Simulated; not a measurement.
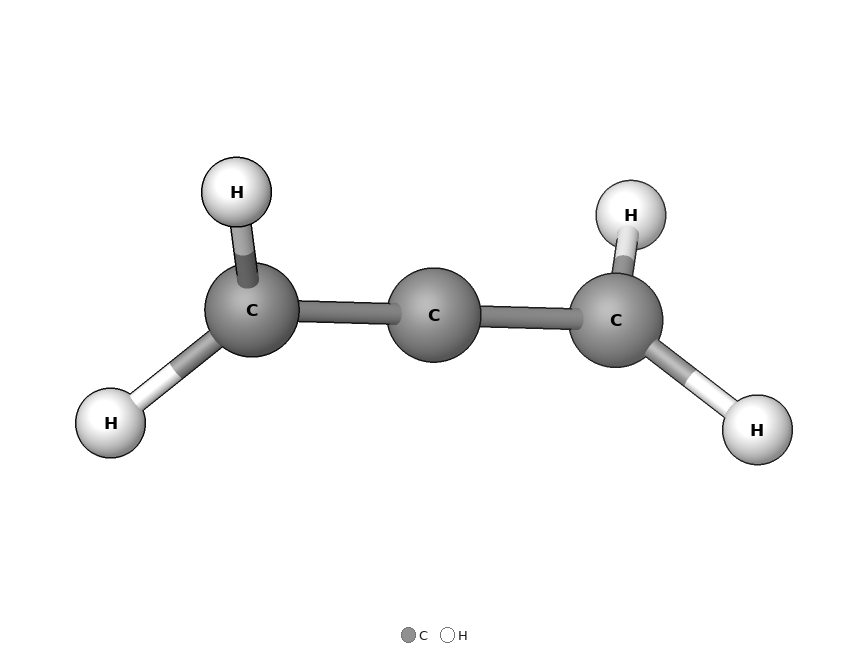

The picture shows the input geometry.

Input:

```yaml
crystal:
  periodic: [false, false, false]
  atoms:
    - {symbol: C, position_ang: [-1.034650, 0.320835, -0.706708]}
    - {symbol: C, position_ang: [0.008746, -0.009720, -0.006550]}
    - {symbol: C, position_ang: [1.052149, -0.340269, 0.693602]}
    - {symbol: H, position_ang: [-1.935115, -0.284239, -0.691818]}
    - {symbol: H, position_ang: [-1.035496, 1.211489, -1.326313]}
    - {symbol: H, position_ang: [1.825092, -0.980160, 0.280960]}
    - {symbol: H, position_ang: [1.180476, 0.014062, 1.711027]}
basis:
  gaussian: {orbitals: def2-SVP}
hamiltonian: {xc: {name: r2SCAN}, dispersion: d4}
md: {timestep: 1 fs, n_steps: 50, ensemble: nvt_langevin, temperature: 1500, initial_velocities: maxwell_boltzmann, friction: 0.01, seed: 45}
```

It was started with:

```sh
dft run in.yaml --threads 4 --pin off --events-out ev --progress --plain --max-ram 10444MiB
```

What the program printed (its end):

```
mean field -3169.30830234 eV, -116.4699318768 hartree, gradient 2.0e-5 eV, S^2 0.000000; 1 other end points of the search recorded, 0 dependent functions left out
the calculation of the forces begins
reference -3169.30830994 eV, -116.4699321561 hartree; 11, 11 occupied and 51, 51 virtual orbitals, 706 factors
md step    50: t =    50.00 fs  T =  1261.5 K  F+E_penalty+E_count = -3169.32842508 eV  E_kin = 1.141470 eV  (26 SCF iters, 3 dispersion substeps)
Total energy: -3169.32843268 eV, -116.4706716532 hartree
Atom 0 at    -1.174828     0.305914    -0.227094 Å, force     5.032920    -0.717733    -2.373825 eV/Å
Atom 1 at     0.196122    -0.003600    -0.062697 Å, force    -7.486388     1.734647    -1.309753 eV/Å
Atom 2 at     1.437365    -0.219765     0.081100 Å, force     3.223696    -0.782310     1.248149 eV/Å
Atom 3 at    -1.759596     0.219626     0.651995 Å, force    -1.073976     0.197408     0.923142 eV/Å
Atom 4 at    -1.606903     0.570530    -1.291518 Å, force     0.778521    -0.670356     2.225185 eV/Å
Atom 5 at     1.870094    -1.228616     0.246144 Å, force    -0.254559     0.178658    -0.545365 eV/Å
Atom 6 at     2.154609     0.579849     0.337703 Å, force    -0.220214     0.059685    -0.167533 eV/Å
Dipole moment:     0.049591    -0.012807     0.050751 e Å
```

The run converged.

Cost: the run behind this (7 atoms in its input) took 29 s on 4 threads of Arm Neoverse V1. The host was shared, and the program was a development build.
